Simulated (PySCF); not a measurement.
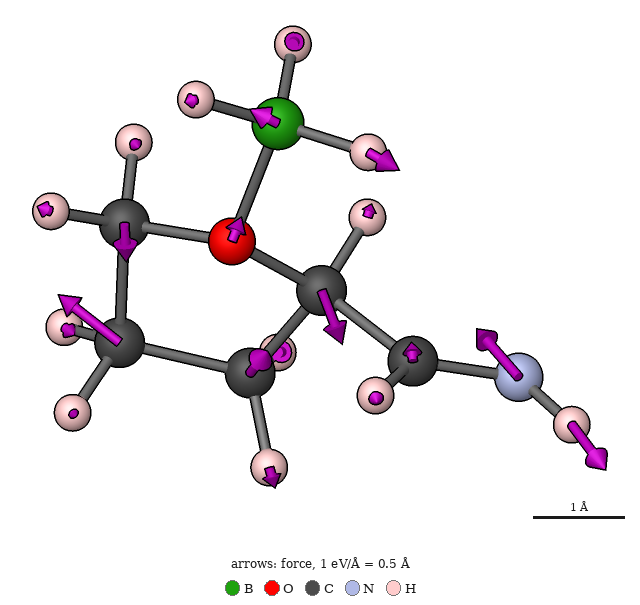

Starting geometry of C5H12BNO with the computed forces as purple arrows. The picture is a ball-and-stick view, seen from a free direction.

The start comes from GFN2-xTB. Its atoms were then displaced at random by about 0.01 Å.

The calculation used PBE0-D3(BJ)/def2-SVP geometry optimisation, gas phase in PySCF. 

### What follows when this structure is relaxed?

It isn't relaxed: the largest force vector, on the N atom, is 1.86 eV/Å. The final displacements have little in common with the starting forces (cosine between the two patterns 0.00). Over 29 geometry steps the energy falls by 0.305 eV. An H atom moves most after the best rigid fit: 1.47 Å. By element the largest moves are H 1.47 Å, N 1.41 Å, C 0.49 Å, B 0.37 Å, O 0.20 Å. Near-neighbour distances that change, for instance: C–C 1.560 → 1.519 Å, B–H 1.184 → 1.222 Å, H–N 0.987 → 1.024 Å, C–O 1.425 → 1.454 Å. Among the angles between lasting bonds that change: B–O–C 113.1° → 117.2°, C–C–H 108.6° → 112.2°, C–O–C 107.2° → 110.7°. Among other motions, torsion angles change about C–C by about 70°, C–C by about 35°, C–O by about 30°. Cost: 4.8 min on 1 thread of Intel(R) Xeon(R) 6975P-C, on a shared host.
